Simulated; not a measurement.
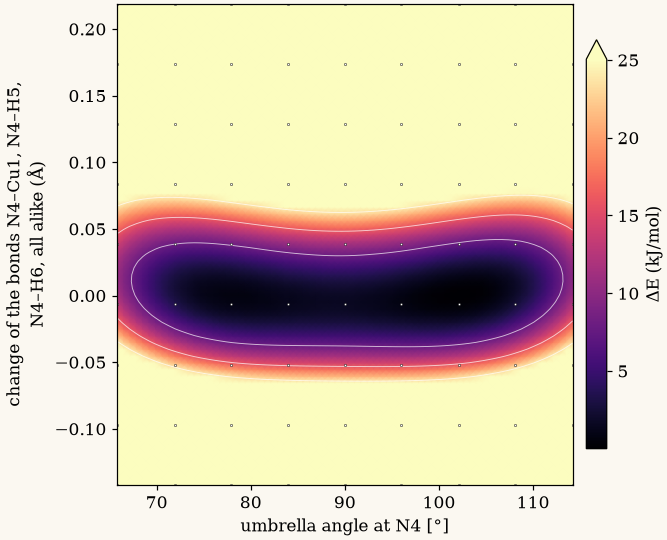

Cu(CO)(NH2). 
- The first coordinate is: umbrella angle at N4 (between each of its bonds and their common axis; 90 is planar); the second: change of the bonds N4–Cu1, N4–H5, N4–H6, all alike.
- Nothing is relaxed (all other coordinates rigid).
- The scan uses a 9 × 9 grid.
- Points are written as (first, second).
- Energies are in kJ/mol, from the relaxed molecule at the same level.
- All numbers below come from an electronic-structure code, RHF/def2-TZVP.

Drawn: a smooth colour map with a few white contour lines, dots at the grid points, one colour for all values above the top of the scale. Between grid points the surface is interpolated.

Question: Where is the minimum, and how stiff is the well along each coordinate?

Answer: The interpolated minimum is at the first coordinate ≈ 102.3°, the second coordinate ≈ 0.000 Å. The curvatures there are about 2.6 eV/rad² and 113 eV/Å², with a cross term of about −5.4 eV/(rad·Å). Round the minimum the valley is somewhat tilted: raising the first coordinate shifts the best value of the second coordinate upwards (coupling k₁₂/√(k₁₁k₂₂) about −0.3). (1 eV is 96.5 kJ/mol.)

The run behind this (6 atoms in its input) took 8.3 min (wall time) on one thread of Intel Xeon Platinum 8259CL (Skylake/Cascade Lake). Command: `dft run input.yaml --threads 1 --pin off --max-ram 2560MiB --backend cpu --events-out ev --progress --plain --runs-dir out`. The host was shared, so the time is rough. The program was a development build.
